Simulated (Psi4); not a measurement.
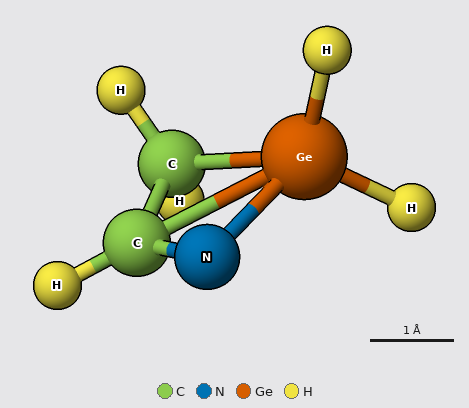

**Figure 1.** The input geometry (ball-and-stick view, seen at a tilt). Sticks mark near contacts.

## Single-point calculation of C2H5GeN

The run: single-point calculation of C2H5GeN. Method and program: HF/cc-pVDZ, RHF (Psi4 1.11).

The geometry comes from this level: PBE0-D4/def2-TZVP.

**Input file (c2h5gen.in)**
```
memory 1600 mb

molecule m {
  0 1
  C     -0.186800    -0.549700    -1.075100
  N      1.035900    -0.182500    -1.141500
  Ge     0.903900     0.560600     0.613000
  C     -0.885400    -0.197100     0.218500
  H     -0.675600    -1.079500    -1.903400
  H      1.056500     2.089100     0.684100
  H      1.776000    -0.127000     1.676700
  H     -1.720500     0.497400     0.107000
  H     -1.215600    -1.057700     0.803700
  units angstrom
  symmetry c1
}

set {
  basis         cc-pVDZ
  puream        true
  scf_type      pk
  d_convergence 1e-05
  e_convergence 1e-05
}

E, wfn = energy('hf', return_wfn=True)
```

Launch command:
```bash
psi4 c2h5gen.in c2h5gen.out -n 1
```

**What the program printed**
```
Psi4 1.11 release

   => Loading Basis Set <=

    Name: CC-PVDZ
    Role: ORBITAL
    Keyword: BASIS

         ---------------------------------------------------------
                                   SCF
                              RHF Reference
                        1 Threads,   1525 MiB Core
         ---------------------------------------------------------

  ==> Geometry <==

    Molecular point group: c1
    Full point group: C1

    Geometry (in Angstrom), charge = 0, multiplicity = 1:

       Center              X                  Y                   Z               Mass
    ------------   -----------------  -----------------  -----------------  -----------------
         C           -0.765369475783    -0.808309780683    -1.249759615299    12.000000000000
         N            0.457330524217    -0.441109780683    -1.316159615299    14.003074004430
         GE           0.325330524217     0.301990219317     0.438340384701    73.921177761000
         C           -1.463969475783    -0.455709780683     0.043840384701    12.000000000000
         H           -1.254169475783    -1.338109780683    -2.078059615299     1.007825032230
         H            0.477930524217     1.830490219317     0.509440384701     1.007825032230
         H            1.197430524217    -0.385609780683     1.502040384701     1.007825032230
         H           -2.299069475783     0.238790219317    -0.067659615299     1.007825032230
         H           -1.794169475783    -1.316309780683     0.629040384701     1.007825032230

  Running in c1 symmetry.

  Rotational constants: A =      0.35414  B =      0.16208  C =      0.11875 [cm^-1]
  Rotational constants: A =  10616.99042  B =   4859.12863  C =   3560.02314 [MHz]
  Nuclear repulsion =  262.028665837169115

  Charge       = 0
  Multiplicity = 1
  Electrons    = 56
  Nalpha       = 28
  Nbeta        = 28

  ==> Algorithm <==

  SCF Algorithm Type is PK.
  DIIS enabled.
  MOM disabled.
  Fractional occupation disabled.
  Guess Type is SAD.
  Energy threshold   = 1.00e-05
  Density threshold  = 1.00e-05
  Integral threshold = 1.00e-12

  ==> Primary Basis <==

  Basis Set: CC-PVDZ
    Blend: CC-PVDZ
    Number of shells: 44
    Number of basis functions: 94
    Number of Cartesian functions: 99
    Spherical Harmonics?: true
    Max angular momentum: 2

  ==> Integral Setup <==

  Using in-core PK algorithm.
   Calculation information:
      Number of atoms:                   9
      Number of AO shells:              44
      Number of primitives:            181
      Number of atomic orbitals:        99
      Number of basis functions:        94

      Integral cutoff                 1.00e-12
      Number of threads:                 1

  Performing in-core PK
  Using 19940690 doubles for integral storage.
  We computed 488331 shell quartets total.
  Whereas there are 490545 unique shell quartets.

  ==> DiskJK: Disk-Based J/K Matrices <==

    J tasked:                  Yes
    K tasked:                  Yes
    wK tasked:                  No
    Memory [MiB]:             1144
    Schwarz Cutoff:          1E-12

  Minimum eigenvalue in the overlap matrix is 4.3878462988E-03.
  Reciprocal condition number of the overlap matrix is 8.1350653825E-04.
    Using symmetric orthogonalization.

  ==> Pre-Iterations <==

  SCF Guess: Superposition of Atomic Densities via on-the-fly atomic UHF (no occupation information).

   -------------------------
    Irrep   Nso     Nmo
   -------------------------
     A         94      94
   -------------------------
    Total      94      94
   -------------------------

  ==> Iterations <==

                        Total Energy        Delta E     RMS |[F,P]|

   @RHF iter SAD: -2203.90787303188699   -2.20391e+03   0.00000e+00
   @RHF iter   1: -2207.76158352690527   -3.85371e+00   1.18630e-02 ADIIS/DIIS
   @RHF iter   2: -2208.31419705726967   -5.52614e-01   4.49766e-03 ADIIS/DIIS
   @RHF iter   3: -2208.38152912183341   -6.73321e-02   6.41873e-04 ADIIS/DIIS
   @RHF iter   4: -2208.38413047667154   -2.60135e-03   3.64525e-04 ADIIS/DIIS
   @RHF iter   5: -2208.38485796497162   -7.27488e-04   8.34054e-05 DIIS
   @RHF iter   6: -2208.38496077575610   -1.02811e-04   2.89369e-05 DIIS
   @RHF iter   7: -2208.38497601154586   -1.52358e-05   1.17175e-05 DIIS
   @RHF iter   8: -2208.38497821994997   -2.20840e-06   4.14558e-06 DIIS
  Energy and wave function converged.

  ==> Post-Iterations <==

    Orbital Energies [Eh]
    ---------------------

    Doubly Occupied:

       1A   -405.296855     2A    -52.198800     3A    -46.288040
       4A    -46.287367     5A    -46.287104     6A    -15.544672
       7A    -11.288415     8A    -11.236449     9A     -7.219759
      10A     -5.195046    11A     -5.194316    12A     -5.193900
      13A     -1.664577    14A     -1.662015    15A     -1.661423
      16A     -1.660028    17A     -1.658512    18A     -1.210445
      19A     -0.957611    20A     -0.786668    21A     -0.673851
      22A     -0.627015    23A     -0.597739    24A     -0.538011
      25A     -0.483705    26A     -0.415845    27A     -0.415138
      28A     -0.376179

    Virtual:

      29A      0.125101    30A      0.157631    31A      0.169558
      32A      0.199203    33A      0.219855    34A      0.230305
      35A      0.238292    36A      0.256365    37A      0.383503
      38A      0.416002    39A      0.424310    40A      0.444804
      41A      0.505581    42A      0.527094    43A      0.548193
      44A      0.615318    45A      0.631378    46A      0.682485
      47A      0.695578    48A      0.716130    49A      0.745217
      50A      0.819603    51A      0.821378    52A      0.865323
      53A      0.899501    54A      0.923561    55A      0.929904
      56A      0.982844    57A      1.035369    58A      1.100938
      59A      1.122585    60A      1.135168    61A      1.162434
      62A      1.201785    63A      1.267850    64A      1.369276
      65A      1.381356    66A      1.578675    67A      1.637531
      68A      1.667077    69A      1.677988    70A      1.704154
      71A      1.767062    72A      1.785708    73A      1.850241
      74A      1.855038    75A      1.899072    76A      1.922954
      77A      1.959611    78A      1.978748    79A      2.051698
      80A      2.091014    81A      2.103188    82A      2.190867
      83A      2.196533    84A      2.256909    85A      2.415843
      86A      2.435648    87A      2.454176    88A      2.590176
      89A      2.657861    90A      2.768693    91A      2.853947
      92A      2.876890    93A      3.044574    94A      3.154928

    Final Occupation by Irrep:
              A
    DOCC [    28 ]
    NA   [    28 ]
    NB   [    28 ]

  @RHF Final Energy: -2208.38497821994997

   => Energetics <=

    Nuclear Repulsion Energy =            262.0286658371691146
    One-Electron Energy =               -3595.5896065465631182
    Two-Electron Energy =                1125.1759624894443732
    Total Energy =                      -2208.3849782199495166

Computation Completed

Properties will be evaluated at   0.000000,   0.000000,   0.000000 [a0]

Properties computed using the SCF density matrix

 Multipole Moments:

 ------------------------------------------------------------------------------------
     Multipole            Electronic (a.u.)      Nuclear  (a.u.)        Total (a.u.)
 ------------------------------------------------------------------------------------

 L = 1.  Multiply by 2.5417464519 to convert [e a0] to [Debye]
 Dipole X            :          5.7773172           -6.4934592           -0.7161420
 Dipole Y            :          3.8278054           -3.7396692            0.0881362
 Dipole Z            :          4.3570064           -3.6413859            0.7156204
 Magnitude           :                                                    1.0162382

 ------------------------------------------------------------------------------------

	total time  =         18 seconds =       0.30 minutes

    Psi4 run time: 0:00:18.59
```

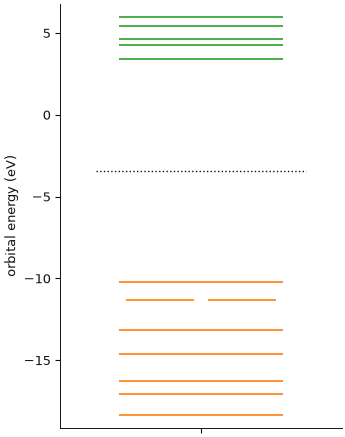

**Figure 2.** Orbital energies near the frontier; the dotted line parts filled from empty levels, and levels within 0.02 eV of each other stand side by side. Highest filled −10.24 eV, lowest empty 3.40 eV, 13.64 eV apart.

**Results in brief**

- outcome: converged
- total energy: −2208.384978 hartree
- basis functions: 94
- HOMO: −10.24 eV
- LUMO: 3.40 eV
- dipole moment: 2.58 D
- hardware: 1 thread of AMD EPYC (Zen 3), 16 GiB of memory available, shared host
- wall time: 22 s
- peak memory: 0.52 GiB
